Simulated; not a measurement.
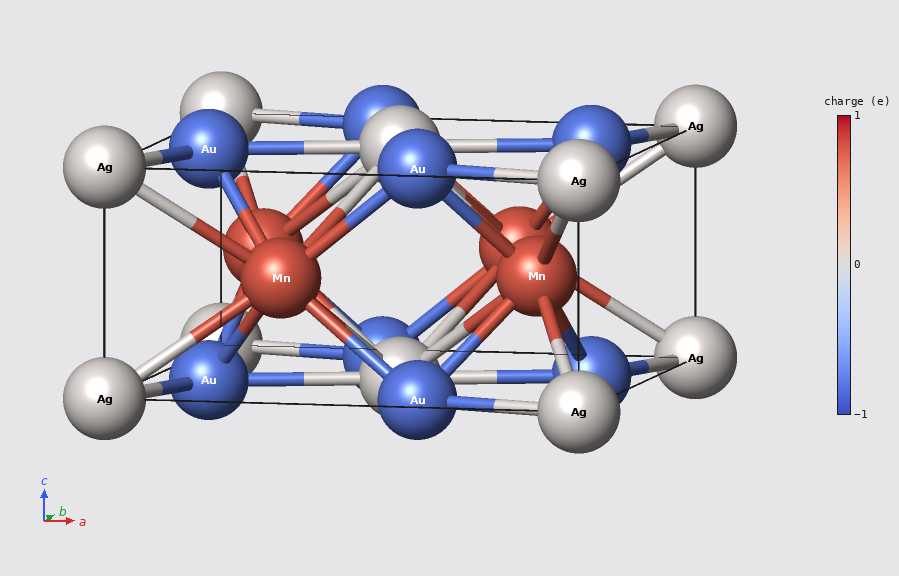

View slightly off an axis, drawn as a ball-and-stick model. The simulation cell is outlined; an atom on or near a face, edge or corner is repeated at each equivalent position. The atoms of this Mn2AgAu2 cell are coloured by their Bader charge.

The calculation: DFT, PAW plane waves, r2SCAN, with a cutoff energy of 500 eV, k-grid 5×5×10, cold smearing of 0.079 eV, no spin polarisation (a spin-restricted run, not always the ground state).

**Give the charges by element.**

Most positive: Mn; most negative: Au. Charges: about Mn +0.8 e; Ag 0.0 e; Au -0.8 e.

Note that this is a generated cell, made by putting these elements into a known structure type (the compound may or may not exist in this form), and that it hasn't been relaxed. A calculation with the program used it as input.

At this level of theory the cell isn't at rest (stretched, at -6 GPa and force components up to 0.8 eV/Å), so its distances can differ from those at equilibrium, the more so the softer the solid.

Timing: the run behind this (10 atoms in its input) took 2.3 min of wall time on one thread of Intel Xeon 6975P-C (Granite Rapids). The command was `dft run input.yaml --threads 1 --pin off --max-ram 2560MiB --backend cpu --events-out ev --progress --plain --runs-dir out`. The host was shared with other jobs. The program was a development build.
